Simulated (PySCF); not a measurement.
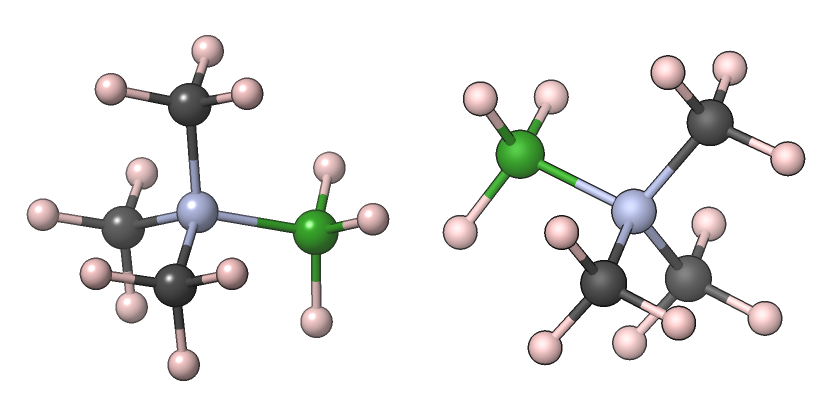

Both panels show the same species. Colours: boron green, nitrogen light blue, carbon dark grey, hydrogen pink.

Computed geometry: PBE0-D3(BJ)/def2-SVP optimisation. No frequency run is at hand to confirm it as a minimum.

What does the picture show?

It has 17 atoms: 3 carbon, 12 hydrogen, 1 boron and 1 nitrogen (C3H12BN). Coordination: 1 B tetrahedral; 1 N tetrahedral; 3 C tetrahedral.

More results for the same structure follow; atom numbers are the same in all pictures, views and colours differ.

**Geometry**

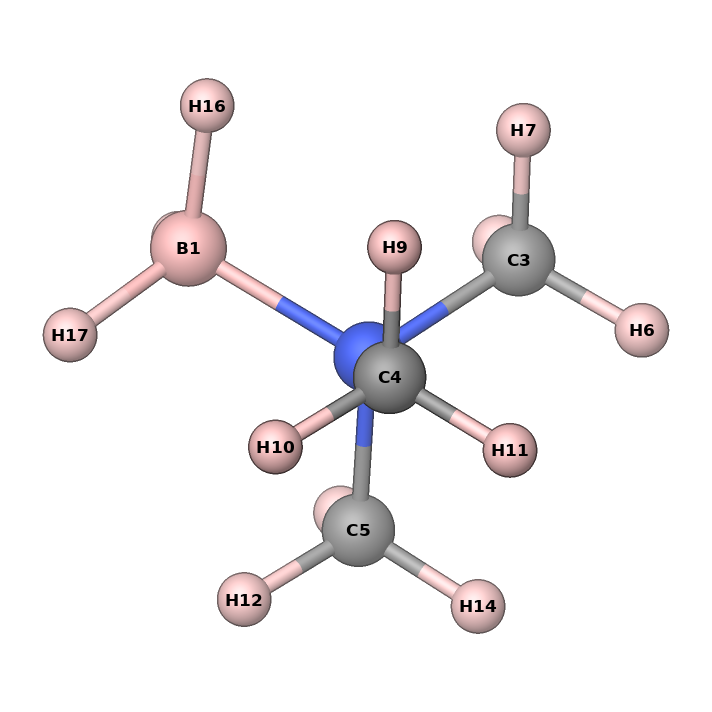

N2 lies behind C4. The molecule seen nearly along the C4–N2 bond, C4 in front. Distant atoms are faded towards the background colour. No frequency run is at hand to confirm it as a minimum.

Question: What is the torsion angle H9–C4–N2–C3? The sign is positive where the front bond must turn clockwise to cover the back bond.

Answer: 60°, synclinal (gauche). The bonds about C4–N2 are staggered.

**Spin–spin coupling**

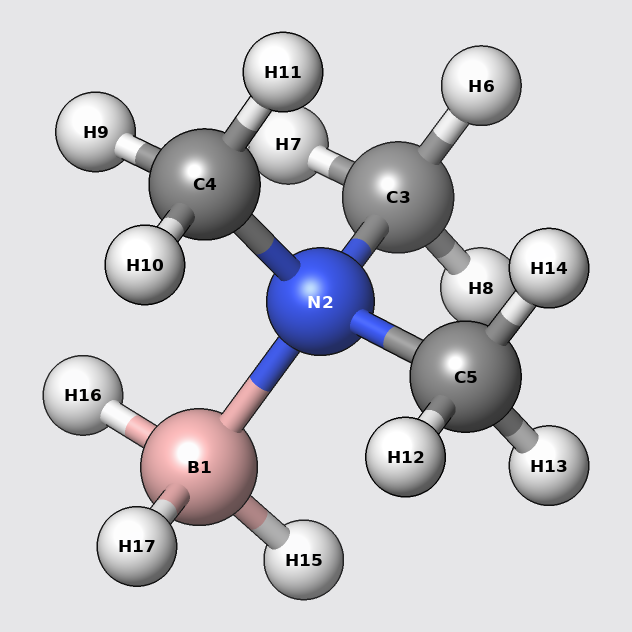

No frequency run is at hand to confirm it as a minimum. Method: B3LYP/pcJ-1 indirect spin-spin coupling, non-relativistic, gas phase (PySCF 2.14.0). Isotopes: 11B, 13C, 1H, 15N.

Give the spin–spin coupling constants of these pairs, with the number of bonds between them: B1/H15, N2/C5, B1/C4, N2/H13, N2/H14, N2/H12, N2/H8, N2/H16, B1/H8, B1/H14, B1/H13, B1/H7.

```
   pair  bonds apart  J (Hz)
B1, H15            1   111.3
 N2, C5            1    −6.2
 B1, C4            2     1.1
N2, H13            2    −0.6
N2, H14            2     0.6
N2, H12            2    −0.6
 N2, H8            2    −0.6
N2, H16            2    −1.4
 B1, H8            3     1.1
B1, H14            3     4.3
B1, H13            3     1.1
 B1, H7            3     1.0
```

**Levels of theory compared**

No frequency run is at hand to confirm it as a minimum. Program: PySCF 2.14.0.

Tabulate HOMO energy (eV), HOMO–LUMO gap (eV) at these levels: B3LYP/pcJ-1; KT2/pcSseg-1; PBE0/pcSseg-1; ωB97X-D/def2-SVPD.

| level | HOMO energy (eV) | HOMO–LUMO gap (eV) |
| --- | --- | --- |
| B3LYP/pcJ-1 | −7.46 | 8.05 |
| KT2/pcSseg-1 | −6.36 | 6.25 |
| PBE0/pcSseg-1 | −7.62 | 8.49 |
| ωB97X-D/def2-SVPD | −9.58 | 11.52 |

**Charges**

The questions are on Hirshfeld charges. No frequency run is at hand to confirm it as a minimum. Level of theory: PBE0/pcSseg-1, gas phase (PySCF 2.14.0).

Question: Which atom carries the highest charge (most positive or least negative)?

Answer: H7, H8, H9, H10, H12, H13 (0.06 e).

Question: And the lowest?

Answer: H15, H16, H17 (−0.11 e).

Give the Hirshfeld charges atom by atom.

```csv
atom,value (e)
B1,−0.09
N2,0.05
C3,−0.04
C4,−0.04
C5,−0.04
H6,0.05
H7,0.06
H8,0.06
H9,0.06
H10,0.06
H11,0.05
H12,0.06
H13,0.06
H14,0.05
H15,−0.11
H16,−0.11
H17,−0.11
```

Wall time of the runs with 17 atoms in the input: PBE0/pcSseg-1 NMR shielding, 42 s; KT2/pcSseg-1 NMR shielding, 53 s; TDDFT wB97X-D/def2-SVPD, 69 s; PBE0-D3(BJ)/def2-SVP geometry optimisation, 80 s; B3LYP/pcJ-1 indirect spin-spin coupling, 86 s. They ran on one thread of AMD EPYC. The times give a sense of scale, and aren't a controlled comparison. The hosts were shared, so the times are rough.
